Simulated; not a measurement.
C$_{3}$H$_{10}$OSn (SMILES CC[CH2][SnH-][OH2+])

```yaml
atoms:
  - { symbol: C, position_ang: [1.3001, 0.3000, 0.7834] }
  - { symbol: C, position_ang: [1.2668, -1.1099, 1.3739] }
  - { symbol: C, position_ang: [0.1930, -1.3119, 2.4406] }
  - { symbol: O, position_ang: [2.2795, -3.7077, 2.9943] }
  - { symbol: Sn, position_ang: [-0.1144, -3.3843, 3.2554] }
  - { symbol: H, position_ang: [2.0930, 0.4132, 0.0251] }
  - { symbol: H, position_ang: [1.4739, 1.0536, 1.5693] }
  - { symbol: H, position_ang: [0.3382, 0.5427, 0.3029] }
  - { symbol: H, position_ang: [2.2696, -1.3263, 1.7970] }
  - { symbol: H, position_ang: [1.1201, -1.8428, 0.5569] }
  - { symbol: H, position_ang: [-0.7994, -1.0584, 2.0159] }
  - { symbol: H, position_ang: [0.3444, -0.6063, 3.2790] }
  - { symbol: H, position_ang: [-0.0918, -4.0570, 1.5923] }
  - { symbol: H, position_ang: [2.7919, -3.0342, 3.4662] }
  - { symbol: H, position_ang: [2.4277, -3.5151, 2.0549] }
```

Geometry: r2SCAN-D4/def2-SVP; core potentials replace the inner electrons of Sn.

These are results of isolated molecule in a Gaussian basis; Kohn-Sham density functional theory, functional PBE0, not measurements.

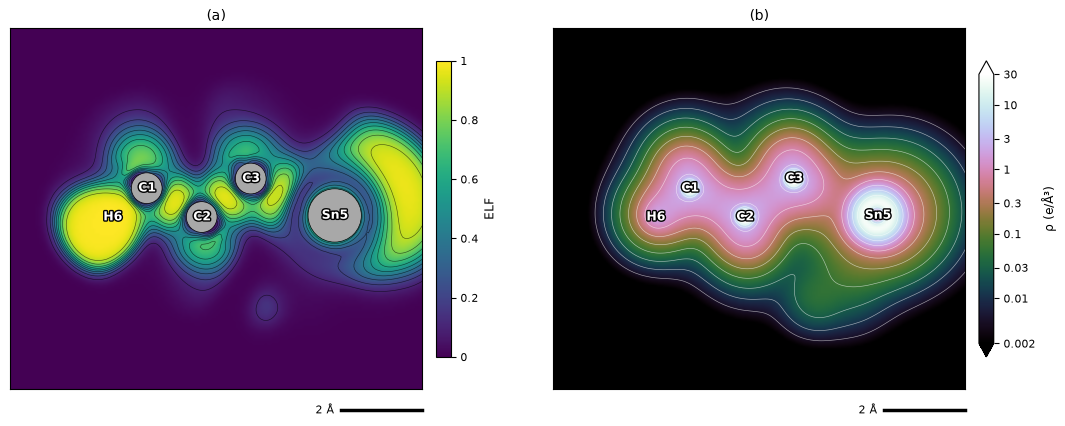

Figure 1. (a) ELF; (b) electron density on the plane of atoms C2, C3 and Sn5. Grey discs cover the atomic cores in the ELF map.

Q: Interpret the plot.

A: Atoms in the plane: C, Sn and H. C–C (1.53 Å): the density is about 1.6 e/Å³ at the midpoint; the ELF peaks at about 0.95 between the atoms: a shared electron pair. C–Sn (2.25 Å): ρ at the midpoint is about 0.58 e/Å³; the ELF peaks at about 0.90 in the valence shell of C, 0.7 Å from its nucleus, and drops to about 0.20 between the two atoms. C–H (1.10 Å): ρ is about 1.9 e/Å³ halfway; the ELF climbs to about 1 towards the hydrogen, as it does in any bond to H: an ordinary covalent bond to hydrogen.

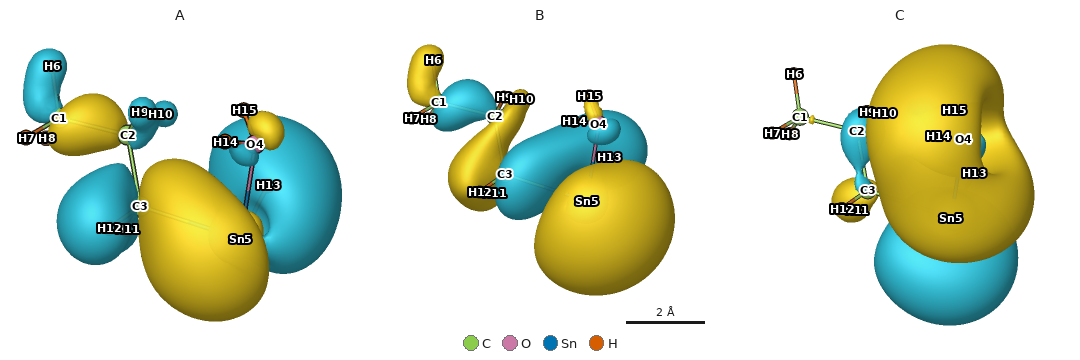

Figure 2. Three frontier orbitals at ±0.06 Å⁻³ᐟ² (yellow and cyan are the two phases), in no order.

Q: Order the three orbitals by energy and name them.

A: A is the HOMO−1 (−7.10 eV). By Hirshfeld shares it lies mainly on Sn5 (about 35 %), H13 (about 25 %) and C3 (about 20 %). B is the HOMO (−5.61 eV). It lies mainly on Sn5 (about 65 %), C3 (about 15 %) and H13 (about 10 %). C is the LUMO (−1.30 eV). Its weight (Hirshfeld) is mainly on Sn5 (about 60 %), H14 (about 10 %), O4 (about 10 %) and H15 (about 5 %).

Q: What is the HOMO–LUMO gap?

A: 4.31 eV between the orbital energies.

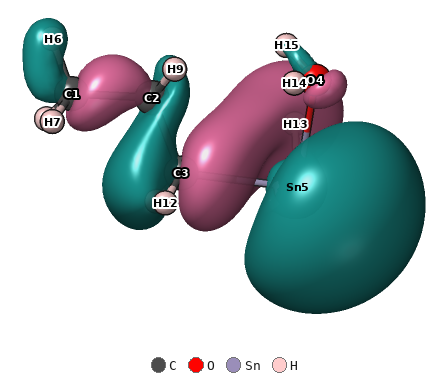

Figure 3. The HOMO at ±0.06 Å⁻³ᐟ² (teal and pink are the two phases), seen at a tilt.

Q: What is the character of this orbital?

A: Its weight (Hirshfeld) is mainly on Sn5 (about 65 %), C3 (about 15 %) and H13 (about 10 %). Its energy is −5.61 eV.

Cost: the run behind this (15 atoms in its input) needed 8.4 s on 2 threads of Intel Xeon at 2.7 GHz. Command: `dft run input.yaml --threads 2 --pin off --max-ram 4350MiB --events-out events.jsonl --progress --plain --runs-dir runs`. The host was shared, so the time is rough. The program was a development build.
